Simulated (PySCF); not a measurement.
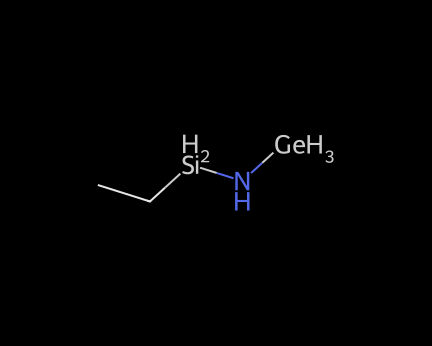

A structural formula.

Question: Write the SMILES.

Answer: CC[SiH2][NH][GeH3]

Question: Give the formula, hydrogens included.

Answer: C2H11GeNSi.

Question: An optimisation with GFN2-xTB gave a structure of which point group?

Answer: C1. Other conformers may differ.

The parts below concern this one geometry. Atoms keep their numbers from picture to picture. The computed structure is the end point of a GFN2-xTB optimisation. No frequency run is at hand to confirm it as a minimum.

### Electronic properties

No frequency run is at hand to confirm it as a minimum. Properties computed with B3LYP/pcJ-1 (pcSseg-1 on Ge), gas phase (PySCF 2.14.0).

Question: What is the dipole moment?

Answer: 0.30 D.

### Spin–spin coupling

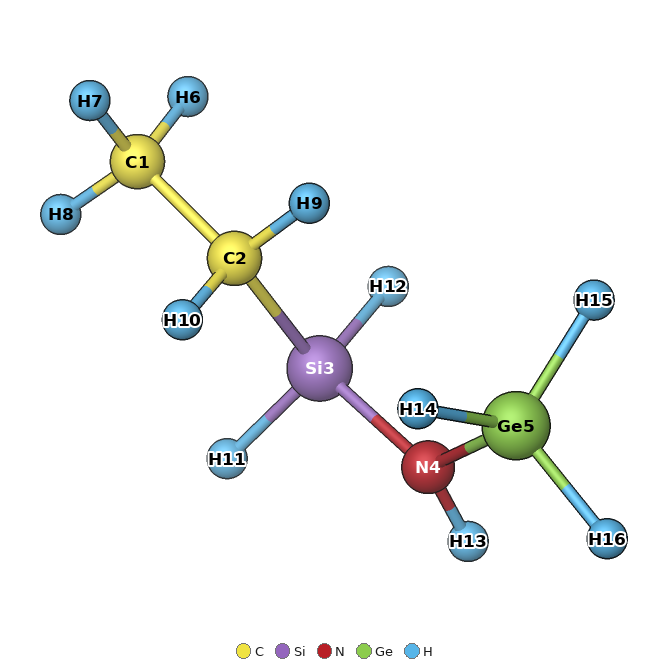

No frequency run is at hand to confirm it as a minimum. Properties computed with B3LYP/pcJ-1 (pcSseg-1 on Ge) indirect spin-spin coupling, non-relativistic, gas phase (PySCF 2.14.0). Isotopes: 13C, 1H, 15N, 29Si.

Give the spin–spin coupling constants of these pairs, with the number of bonds between them: C2/Si3, Si3/N4, Si3/H11, Si3/H12, N4/H13, C2/N4, Si3/H9, Si3/H10, N4/H16, N4/H15, N4/H14, C1/N4, Si3/H8, Si3/H14.

| pair | bonds apart | J (Hz) |
| --- | --- | --- |
| C2, Si3 | 1 | −57.5 |
| Si3, N4 | 1 | 9.1 |
| Si3, H11 | 1 | −217.0 |
| Si3, H12 | 1 | −211.1 |
| N4, H13 | 1 | −76.4 |
| C2, N4 | 2 | −3.2 |
| Si3, H9 | 2 | 5.2 |
| Si3, H10 | 2 | 6.0 |
| N4, H16 | 2 | −3.9 |
| N4, H15 | 2 | −3.2 |
| N4, H14 | 2 | −8.2 |
| C1, N4 | 3 | −2.1 |
| Si3, H8 | 3 | −4.3 |
| Si3, H14 | 3 | 0.7 |

### Quadrupole coupling

No frequency run is at hand to confirm it as a minimum. Electric field gradients from the ground-state density, B3LYP/pcJ-1 (pcSseg-1 on Ge) (PySCF 2.14.0), non-relativistic apart from any core potentials.

Give the largest field-gradient component, the quadrupole coupling constant and the asymmetry for 14N at N4 (Q = 20.44 mb), 73Ge at Ge5 (Q = −196 mb).

```csv
atom,V_zz (a.u.),e²qQ/h (MHz),η
N4,−0.874,−4.20,0.35
Ge5,0.856,−39.4,0.10
```

The geometry is semi-empirical. Around Ge, Si such bond lengths and angles can be off by a tenth of an ångström or more and by several degrees, and values that hang on the shape move with them.

The PySCF run behind this (16 atoms in its input) took 3.5 min of wall time on one thread of Intel Xeon at 2.5 GHz, with a peak memory of 1.1 GiB. The host was shared with other jobs, which can slow a run.
